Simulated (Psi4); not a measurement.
**SiNH4O: single-point calculation**

System: SiNH4O, multiplicity 2.
Method: BP86/def2-TZVP, UKS (Psi4 1.11).

The geometry comes from this level: GFN2-xTB.

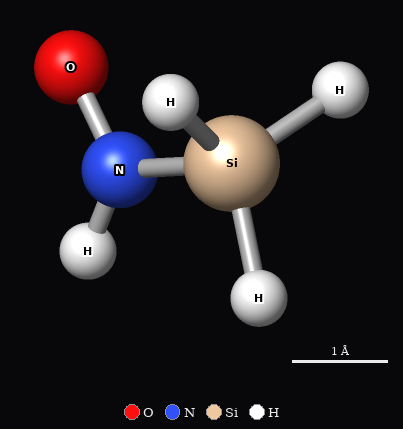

*The input geometry (ball-and-stick view, seen at a tilt).*

Input file (run.py):
```python
import psi4

psi4.set_memory(1600000000)
psi4.set_num_threads(1)
psi4.set_output_file('h4nosi.out', False)

m = psi4.geometry("""
0 2
O     -0.60386198    -3.17730992     1.82163929
N     -0.88102811    -1.66014330    -0.04841478
Si     0.63311494     1.29329077    -0.05771224
H     -2.02261167    -2.32838825    -1.45663869
H     -0.19182610     2.32432534    -2.48395050
H     -0.28345892     2.70907358     2.12609307
H      3.34965294     0.83915178     0.09896496
units au
symmetry c1
""")

psi4.set_options({
    'reference': 'uks',
    'puream': True,
    'scf_type': 'cd',
    'dft_radial_points': 99,
    'dft_spherical_points': 590,
    'cholesky_tolerance': 1e-05,
    'maxiter': 150,
})

e, wfn = psi4.energy("bp86/def2-TZVP", molecule=m, return_wfn=True)
print(f'bp86/def2-TZVP energy: {e:.10f} Eh')
```

Launched with:
```bash
python run.py
```

Output:
```
Psi4 1.11 release

   => Loading Basis Set <=

    Name: DEF2-TZVP
    Role: ORBITAL
    Keyword: BASIS

         ---------------------------------------------------------
                                   SCF
                              UKS Reference
                        1 Threads,   1525 MiB Core
         ---------------------------------------------------------

  ==> Geometry <==

    Molecular point group: c1
    Full point group: C1

    Geometry (in Bohr), charge = 0, multiplicity = 2:

       Center              X                  Y                   Z               Mass
    ------------   -----------------  -----------------  -----------------  -----------------
         O           -0.548628949149    -2.623918397499     1.416592107194    15.994914619570
         N           -0.825795079149    -1.106751777499    -0.453461962806    14.003074004430
         SI           0.688347970851     1.846682292501    -0.462759422806    27.976926534650
         H           -1.967378639149    -1.774996727499    -1.861685872806     1.007825032230
         H           -0.136593069149     2.877716862501    -2.888997682806     1.007825032230
         H           -0.228225889149     3.262465102501     1.721045887194     1.007825032230
         H            3.404885970851     1.392543302501    -0.306082222806     1.007825032230

  Running in c1 symmetry.

  Rotational constants: A =      1.24737  B =      0.19524  C =      0.17936 [cm^-1]
  Rotational constants: A =  37395.16095  B =   5853.12807  C =   5377.15662 [MHz]
  Nuclear repulsion =  108.348355582710155

  Charge       = 0
  Multiplicity = 2
  Electrons    = 33
  Nalpha       = 17
  Nbeta        = 16

  ==> Algorithm <==

  SCF Algorithm Type is CD.
  DIIS enabled.
  MOM disabled.
  Fractional occupation disabled.
  Guess Type is SAD.
  Energy threshold   = 1.00e-06
  Density threshold  = 1.00e-06
  Integral threshold = 1.00e-12

  ==> Primary Basis <==

  Basis Set: DEF2-TZVP
    Blend: DEF2-TZVP
    Number of shells: 51
    Number of basis functions: 123
    Number of Cartesian functions: 138
    Spherical Harmonics?: true
    Max angular momentum: 3

  ==> DFT Potential <==

   => LibXC <=

    Version 7.1.2

   => Composite Functional: BP86 <=

    BP86 GGA Exchange-Correlation Functional

    Deriv               =              1
    GGA                 =           TRUE
    Meta                =          FALSE

    Exchange Hybrid     =          FALSE
    MP2 Hybrid          =          FALSE

   => Exchange Functionals <=

    1.0000     XC_GGA_X_B88

   => Correlation Functionals <=

    1.0000     XC_GGA_C_P86

   => LibXC Density Thresholds  <==

    XC_GGA_C_P86:  1.00E-15
    XC_GGA_X_B88:  1.00E-15

   => Molecular Quadrature <=

    Radial Scheme          =       TREUTLER
    Pruning Scheme         =           NONE
    Nuclear Scheme         =       TREUTLER

    Blocking Scheme        =         OCTREE
    BS radius alpha        =              1
    Pruning alpha          =              1
    Radial Points          =             99
    Spherical Points       =            590
    Total Points           =         390945
    Total Blocks           =           2837
    Max Points             =            256
    Max Functions          =            121
    Weights Tolerance      =       1.00E-15

  ==> Integral Setup <==
```

Standard output:
```
Traceback (most recent call last):
  [frames left out]
RuntimeError:
Fatal Error: Disk algorithm for CD JK not implemented.
```

What the run reported:

```json
{"quantity": "outcome", "value": "refused by the program"}
{"quantity": "hardware", "value": "1 thread of Intel Xeon @ 2.90GHz (Ice Lake), 16 GiB of memory available, shared host"}
```

The program refused the input: “Fatal Error: Disk algorithm for CD JK not implemented.”

Cost: the Psi4 run behind this (7 atoms in its input) lasted 1.4 s of wall time on one thread of Intel Xeon Platinum 8375C (Ice Lake). The machine was shared with other jobs.
